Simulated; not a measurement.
# What passes: BN in line between two Ir chains

The transmission of BN in line between two Ir chains, at zero bias (PBE). The grey steps count the channels that the perfect lead has open at each energy, the most that could pass. Spin–orbit coupling is left out. Both spins are treated alike.

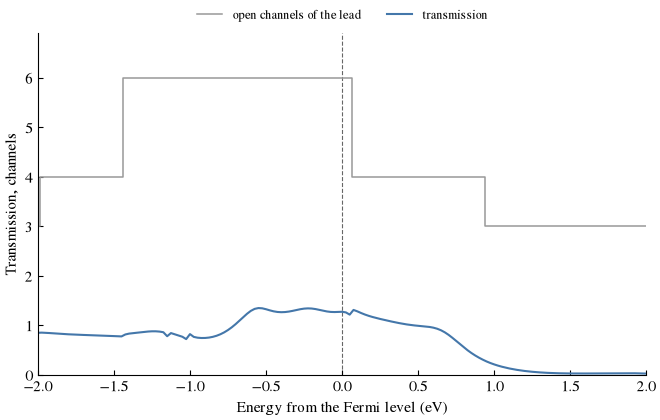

At the Fermi level the lead offers six channels for each spin, of which 1.27 get through. That makes a conductance of 1.27 G₀ (G₀ = 2e²/h). The leads are straight, evenly spaced chains, which a free chain of such atoms needn't be. Between the leads the chain isn't straight: an atom stands 0.7 Å off the axis.

Values given without a source come from calculations.

The run (SCF and transmission, PBE, BIr16N, 18 atoms, k-mesh 1×1×2, cutoff 420 eV) took 3.7 min on 4 threads of Arm Neoverse V1, shared host.
